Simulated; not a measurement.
A series of calculations on BSiH5ClF

**1. Relaxation**

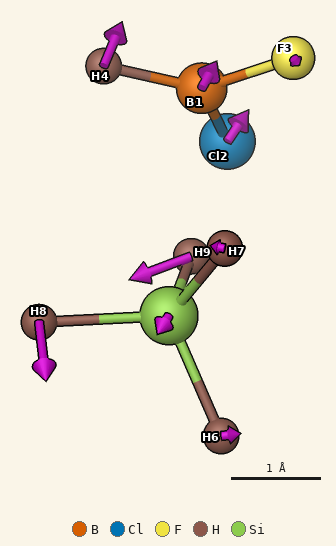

This is a relaxation of BSiH₅ClF. The starting structure is drawn; purple arrows show the displacements, at their true length. The two geometries are superimposed by the best rigid fit.

Style: ball-and-stick. Shown from a free direction.

The run was meant to prepare an end point of a later path (reaction) calculation, from a guessed geometry; whether the relaxed structure still is that end point isn't judged here.

Level of theory: RKS PBE0-D4/6-31G* in the program. Settings: no spin polarisation; force threshold 0.03 eV/Å; at most 50 steps.

**Atoms of which element are displaced furthest, and by how much?**

Hydrogen: up to 0.88 Å, against 0.48 Å for chlorine.

**What happened in the run?**

The largest move after the best rigid fit is that of an H atom, 0.88 Å. Largest moves by element: H 0.88 Å, Cl 0.48 Å, B 0.45 Å, Si 0.31 Å, F 0.14 Å. Some distances before and after: B–Cl 1.822 → 1.749 Å, H–Si 1.474 → 1.490 Å. Among the angles between lasting bonds that change: H–Si–H 107.0° → 109.1°. The energy falls by 4.30 kcal/mol in 19 accepted moves (26 points after the start). Largest force component: 0.97 eV/Å at the start, 0.014 eV/Å at the end. The line search rejected the trial steps at points 8, 9, 11, 12, 18, 19, 25 of the run, counted from 0. The forces were under the threshold at step 7 (counted from 0), but the run went on from there. Cost: 84 s on 1 thread of Arm Neoverse V2, on a shared host, peak memory 0.15 GiB.

**2. Relaxation**

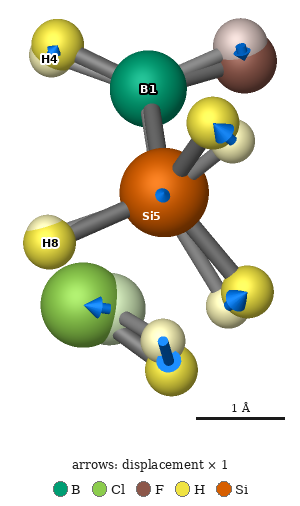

A relaxation of BSiH$_{5}$ClF. The starting structure is drawn faded, the final one solid; blue arrows show the displacements, at their true length. The two geometries are superimposed by the best rigid fit.

A ball-and-stick model, seen from a free direction.

The run was meant to prepare an end point of a later path (reaction) calculation, from a guessed geometry; whether the relaxed structure still is that end point isn't judged here.

These are results of RKS PBE0-D4/6-31G*, not measurements.

Input
```yaml
crystal:
  periodic: [false, false, false]
  atoms:
    - { symbol: B, position_ang: [0.051083, 0.446845, -0.298062] }
    - { symbol: Cl, position_ang: [-0.315698, -0.441515, 2.607203] }
    - { symbol: F, position_ang: [1.204133, -0.148886, -0.570859] }
    - { symbol: H, position_ang: [-0.955758, -0.154089, -0.547626] }
    - { symbol: Si, position_ang: [0.083802, 2.292085, 0.41918] }
    - { symbol: H, position_ang: [0.820409, 2.359367, 1.729381] }
    - { symbol: H, position_ang: [0.831967, 3.189468, -0.507776] }
    - { symbol: H, position_ang: [-1.269582, 2.872029, 0.65567] }
    - { symbol: H, position_ang: [0.192144, 0.791496, 2.619589] }
basis:
  gaussian: { orbitals: "6-31G*" }
hamiltonian:
  xc: pbe0
  dispersion: d4
relax:
  f_tol: 0.03
  max_steps: 50
```

Run as
```bash
dft run input.yaml --threads 1 --pin off --max-ram 2048MiB --backend cpu --events-out ev --progress --plain --runs-dir out
```

Q: Atoms of which element are displaced furthest, and by how much?

A: Hydrogen: up to 0.79 Å, against 0.32 Å for chlorine.

Q: What did the optimiser do to the structure, and how much energy did it gain?

A: The energy falls by 0.117 eV in 13 accepted moves (14 points after the start). Largest force component: 1.1 eV/Å at the start, 0.018 eV/Å at the end. The line search rejected the trial step at point 12 of the run, counted from 0. The forces were under the threshold at step 11 (counted from 0), but the run went on from there. The largest move after the best rigid fit is that of H9, 0.79 Å. By element the largest moves are H 0.79 Å, Cl 0.32 Å, F 0.20 Å, Si 0.15 Å, B 0.05 Å. Some distances before and after: B1–Si5 1.980 → 2.038 Å, Cl2–H9 1.334 → 1.286 Å, Si5–H6 1.505 → 1.496 Å. The run took 51 s on 1 thread of Arm Neoverse V2 (shared host), peak memory 0.15 GiB.

**3. Path**

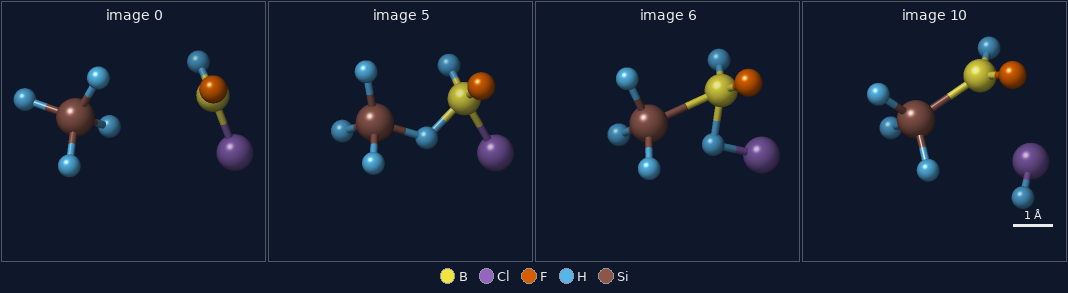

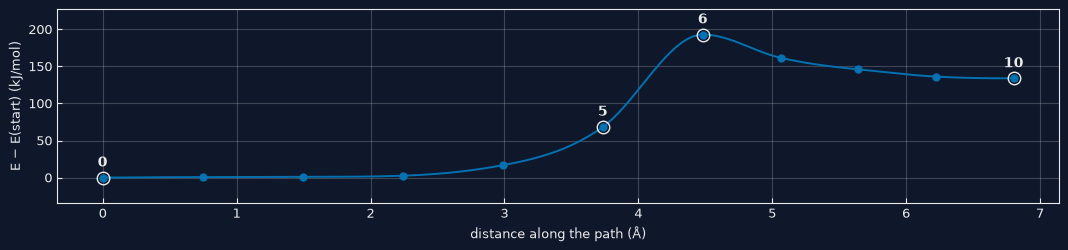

NEB run on BSiH5ClF, made up at the start of BHClF and SiH4. Images are numbered from 0 (start) to 10 (end). The picture is a ball-and-stick view, seen from a free direction.

Level of theory: RKS PBE0-D4/6-31G*. Set-up: 9 movable images; climbing image; force threshold 0.03 eV/Å; iteration limit 59; starting path through a guess of the saddle point.

Q: Read off the barrier and say what moves.

A: The energy climbs by 193.0 kJ/mol to image 6 and then falls by 59.1 kJ/mol, so the end point sits at +133.9 kJ/mol. Breaking: B–Cl (1.75 → 3.04 Å), H–Si (1.49 → 3.58 Å). Forming: B–Si (3.88 → 2.04 Å), Cl–H (3.46 → 1.29 Å). The band converged in 48 iterations. The largest component of the band force went from 13 to 0.027 eV/Å. The climbing image converged on the top of the path. Its vibrational analysis gives one imaginary mode (736i cm⁻¹), as a transition state must have.

Limits of the set-up: the start holds two separate molecules, 2.8 Å apart at their closest, whose relative position is a soft coordinate.

Cost: 20 min on 1 thread of Arm Neoverse V2 (shared host), peak memory 0.17 GiB.
